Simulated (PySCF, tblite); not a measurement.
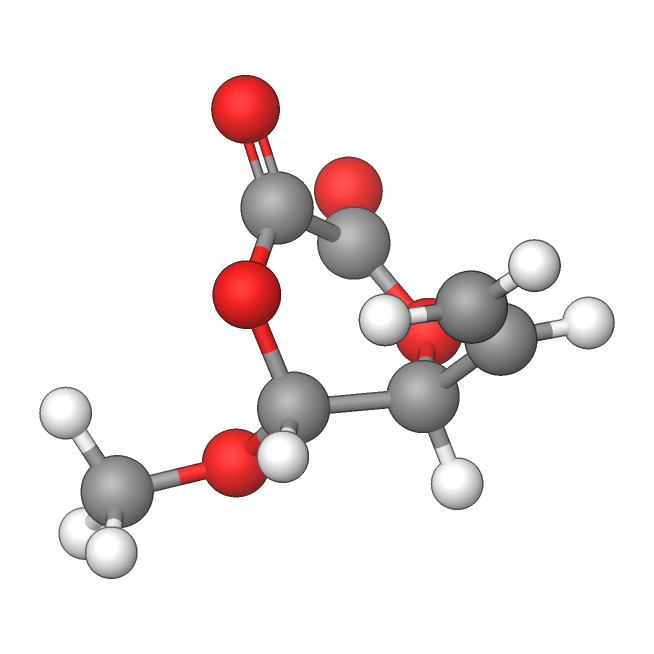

Ball-and-stick drawing of a structure. Double and triple bonds are drawn as two and three sticks. Colours: carbon grey, oxygen red, hydrogen white.

The geometry was computed by an optimisation with GFN2-xTB. A GFN2-xTB frequency run at this geometry shows a minimum.

Description:

Formula C₇H₈O₅. As SMILES it reads `C=C[C@@H]1OC(=O)C(=O)O[C@H]1OC`. Independent rings (smallest set): 1 of 6 members. Among its groups: ether, ester, alkene. This geometry has C1 symmetry. Coordination: 4 C trigonal planar; 3 C tetrahedral; 3 O bent.

More results for the same structure follow; atom numbers are the same in all pictures, views and colours differ.

**Ring current**

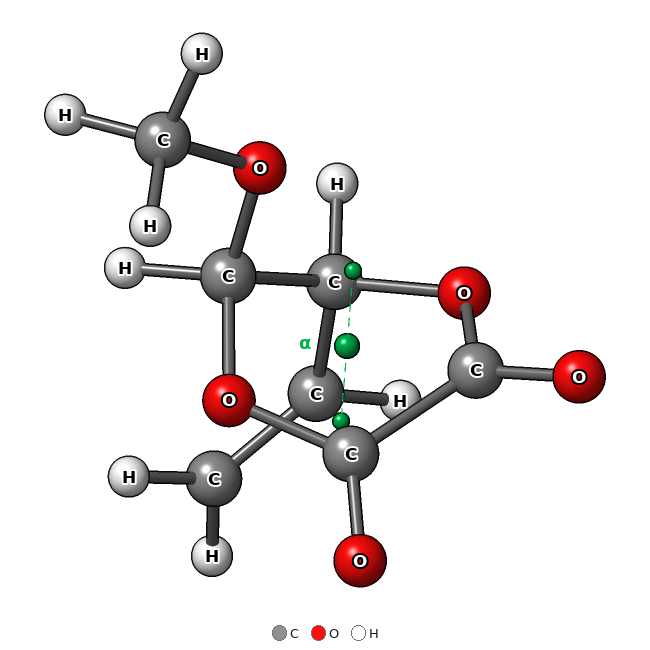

The small points mark where nucleus-independent chemical shifts (NICS) were computed: at the centre of each lettered ring and 1 Å above and below it. A GFN2-xTB frequency run at this geometry shows a minimum. Method: GIAO PBE0/pcSseg-1 NMR shielding, non-relativistic, gas phase (PySCF 2.14.0).

Give NICS(0), NICS(1) and the out-of-plane component NICS(1)zz for each ring (means of the two sides).

```csv
ring,members,NICS(0),NICS(1),NICS(1)zz
α,C4O2,−0.6,−2.4,−2.1
```

Values in ppm.

**What do the values say about the ring currents?**

Ring α: weak, as in a non-aromatic ring. NICS is one index among several.

**Quadrupole coupling**

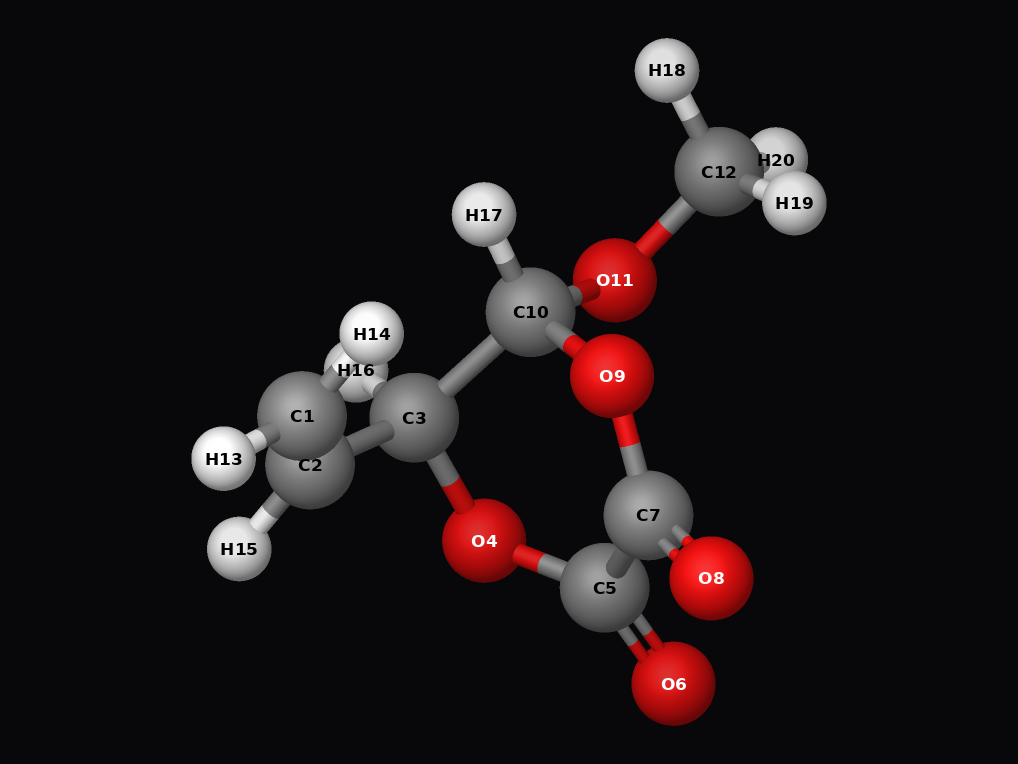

A GFN2-xTB frequency run at this geometry shows a minimum. Electric field gradients from the ground-state density, PBE0/pcSseg-1 (PySCF 2.14.0), non-relativistic apart from any core potentials.

Give the largest field-gradient component, the quadrupole coupling constant and the asymmetry for 17O at O4 (Q = −25.6 mb), 17O at O6 (Q = −25.6 mb), 17O at O8 (Q = −25.6 mb), 17O at O9 (Q = −25.6 mb), 17O at O11 (Q = −25.6 mb), 2H at H13 (Q = 2.86 mb), 2H at H14 (Q = 2.86 mb).

```
atom  V_zz (a.u.)  e²qQ/h (MHz)     η
  O4        1.749        −10.52  0.47
  O6       −1.721         10.35  0.33
  O8       −1.747         10.51  0.37
  O9        1.661         −9.99  0.43
 O11        1.970        −11.85  0.90
 H13        0.335         0.225  0.04
 H14        0.333         0.224  0.06
```

**Electronic properties**

A GFN2-xTB frequency run at this geometry shows a minimum. Level of theory: PBE0/pcSseg-1, gas phase (PySCF 2.14.0).

Computed properties:

- dipole moment: 6.41 D
- HOMO energy (Kohn–Sham orbital): −8.05 eV
- LUMO energy (Kohn–Sham orbital): −1.79 eV
- HOMO–LUMO gap: 6.27 eV

Wall times with 20 atoms in the input: PBE0/pcSseg-1 NMR shielding in PySCF, 56 s, on one thread of Arm Neoverse V1. The hosts were shared, so the times are rough.
